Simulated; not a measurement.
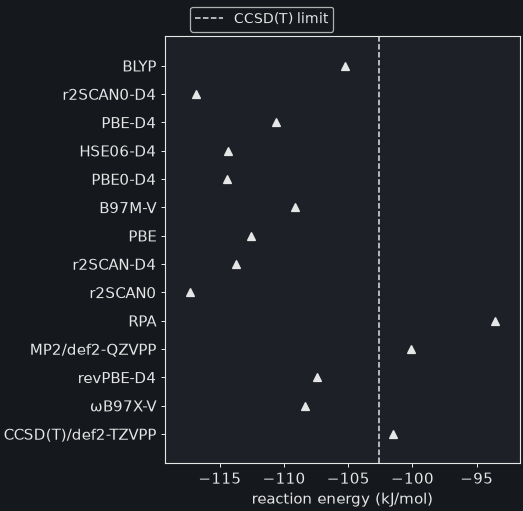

Electronic reaction energy of CH₃ITe ([TeH]CI) + SiH₃F (F[SiH3]) → SiH₃TeF (F[SiH2][TeH]) + CH₃I (CI) (SMILES in brackets) at several levels (functionals in def2-TZVPP unless a basis is named), isolated molecules at PBE0-D4 triple-zeta geometries, minima by their frequencies, no zero-point or thermal terms. The line is frozen-core CCSD(T) at the basis limit (MP2 extrapolated from triple and quadruple zeta, plus CCSD(T) less MP2 in a smaller set). RPA holds a correlation term that converges slowly with the basis, so part of the distance to the limit is basis error. No dispersion term is added to BLYP, PBE and r2SCAN0. The distance of MP2/def2-QZVPP and CCSD(T)/def2-TZVPP to the limit includes basis error. Core potentials past Kr.

Which level comes closest to the line (CCSD(T) limit), and which misses most?

Closest CCSD(T)/def2-TZVPP (−101.5 kJ/mol), against −102.6 kJ/mol; farthest r2SCAN0 (−117.4 kJ/mol).

Give the values.

```csv
level,kJ/mol,less CCSD(T) limit
BLYP,−105.3,−2.6
r2SCAN0-D4,−116.9,−14.2
PBE-D4,−110.6,−8.0
HSE06-D4,−114.4,−11.7
PBE0-D4,−114.4,−11.8
B97M-V,−109.2,−6.5
PBE,−112.6,−10.0
r2SCAN-D4,−113.8,−11.1
r2SCAN0,−117.4,−14.7
RPA,−93.6,9.1
MP2/def2-QZVPP,−100.1,2.5
revPBE-D4,−107.5,−4.8
ωB97X-V,−108.4,−5.7
CCSD(T)/def2-TZVPP,−101.5,1.1
CCSD(T) limit,−102.6,0.0
```

Caveats: outer-core shells are correlated without core-valence functions, which makes the correlated values less sure; spin-orbit coupling is left out, and with Te and I it can shift these values.
